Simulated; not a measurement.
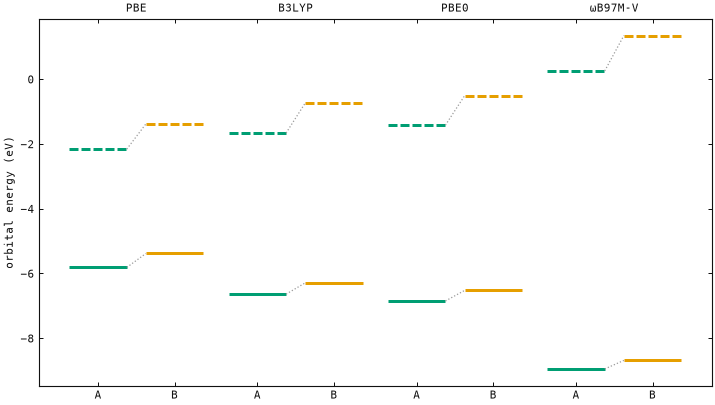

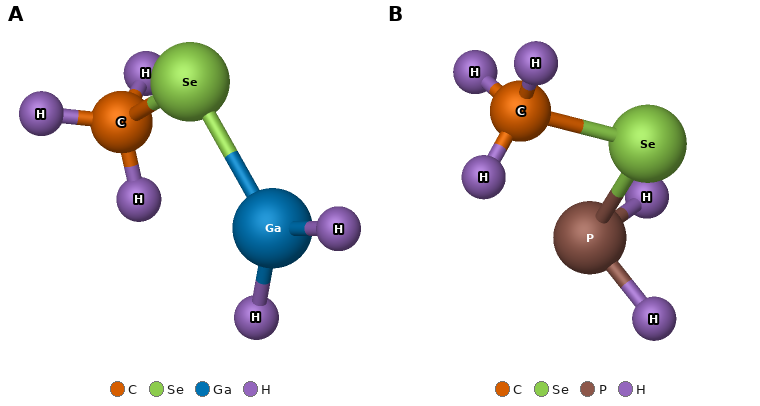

One change: A, CH₅GaSe (SMILES C[Se][GaH2]), becomes B, CH₅PSe (SMILES C[Se]P). GaH₂ on Se is replaced by PH₂. HOMO (solid) and LUMO (dashed) computed in def2-TZVPP at PBE0-D4/def2-TZVP geometries, both minima by their frequencies, gas phase. Empty levels above zero depend strongly on the basis.

What does the change do to HOMO and LUMO?

Answer. PBE: the HOMO rises by 0.43 eV, the LUMO rises by 0.78 eV, and the separation goes from 3.65 to 4.00 eV. B3LYP: the HOMO rises by 0.35 eV, the LUMO rises by 0.93 eV, and the separation goes from 4.98 to 5.55 eV. PBE0: the HOMO rises by 0.32 eV, the LUMO rises by 0.91 eV, and the separation goes from 5.43 to 6.01 eV. ωB97M-V: the HOMO rises by 0.26 eV, the LUMO rises by 1.09 eV, and the separation goes from 9.20 to 10.03 eV.

Do the functionals agree on the effect?

Answer. They agree on the direction for both levels; the HOMO shift lies between 0.26 and 0.43 eV and the LUMO shift between 0.78 and 1.09 eV, while the separations themselves differ by up to 6.0 eV between functionals.
